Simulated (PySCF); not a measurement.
C3H7ClOSi

The calculation's input:

```
{"job": {"kind": "uv", "xc": "PBE0", "basis": "def2-SVPD", "nstates": 8, "ntriplets": 3}, "charge": 0, "multiplicity": 1}
C     -1.179680    -0.917135     0.871953
Si    -0.277272     0.068736    -0.476044
C     -0.349451     1.939177    -0.014008
O      0.611661     2.591861     0.302776
C      1.574659    -0.399832    -0.529219
Cl     1.741581    -2.139636    -0.909411
H     -0.786482    -0.695605     1.861697
H     -1.067612    -1.984246     0.703208
H     -2.242692    -0.694261     0.882777
H     -0.881820    -0.095542    -1.803101
H     -1.348379     2.426588    -0.032640
H      2.123287     0.139904    -1.298077
H      2.077814    -0.239523     0.422363
```

Launched as:

```sh
OMP_NUM_THREADS=1 python probes_run.py task.json out
```

Geometry: GFN2-xTB.

Method: PBE0/def2-SVPD, SCF density, gas phase (PySCF 2.14.0).

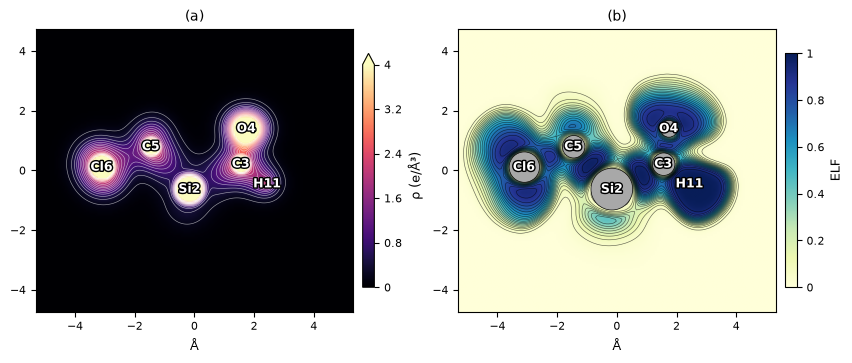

Figure 1. (a) total electron density; (b) ELF on the plane of atoms C3, Si2 and C5. Grey discs cover the atomic cores in the ELF map.

Q: Read the bonding off the picture.

A: Atoms in the plane: Si, C, O, Cl and H. C–O (1.20 Å): ρ at the midpoint is about 3.4 e/Å³; the ELF peaks at about 0.85 between the atoms; a multiple bond. C–Cl (1.79 Å): ρ is about 1.3 e/Å³ halfway; the ELF peaks at about 0.85 between the atoms; localised, covalent bonding. C–Si (1.93 Å): the density is about 0.93 e/Å³ at the midpoint; the ELF peaks at about 1 between the atoms (a covalent bond). C–H (1.11 Å): ρ at the midpoint is about 1.9 e/Å³; the ELF climbs to about 1 towards the hydrogen, as it does in any bond to H (an ordinary covalent bond to hydrogen). The ELF also peaks beside Cl6 and O4, away from the bonds: lone-pair regions.

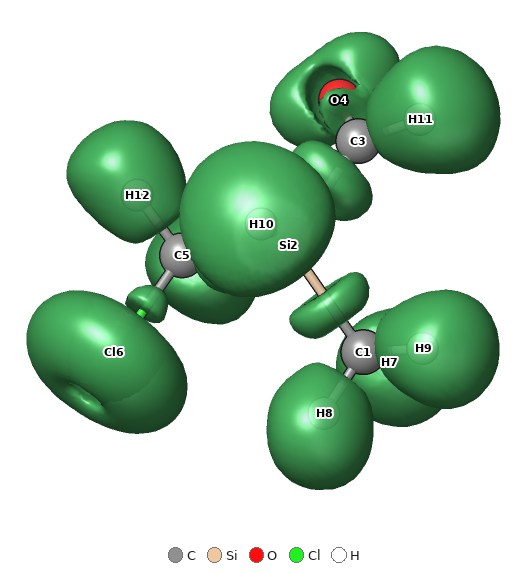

Figure 2. Isosurface of the electron localisation function at 0.8 (green), seen at a tilt. Only the valence region is drawn (cores and ρ < 0.01 e/Å³ removed).

Q: Describe the localisation domains.

A: The surface consists of one region between bonded C–Cl atoms (shared pairs), three regions between bonded C–Si atoms (shared pairs), seven regions around hydrogen nuclei, one region on O in which the atom's valence shell and bonds are merged and one ring or bowl of non-bonding electrons around Cl.

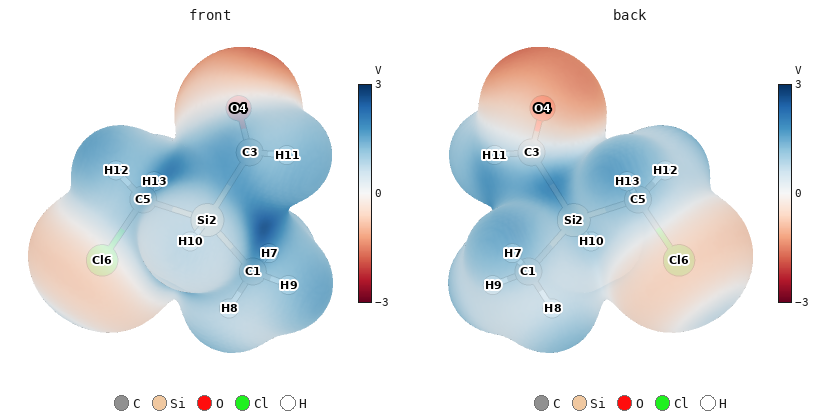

Figure 3. The molecular electrostatic potential painted on the density surface at 0.004 e/bohr³, seen from the front and from behind; red is negative and blue positive.

Q: Which sites attract a positive test charge, and which a negative one?

A: A positive charge is drawn to the negative regions and a negative charge to the positive ones. The most negative region (about −1.6 V) lies over O4, the most positive (about +2.3 V) over Si2. Cl6 shows a σ-hole: about +0.6 V at the tip opposite its bond, against about −0.4 V on its flanks. O4 is a likely acceptor of a hydrogen bond.

Q: How polar is the molecule by this calculation?

A: Its dipole moment is 2.09 D.

Run time: the TDDFT PBE0/def2-SVPD run behind this (13 atoms in its input) took 55 s (wall time) on one thread of Arm Neoverse N1, with a peak memory of 0.76 GiB. The host was shared, so the time is rough.
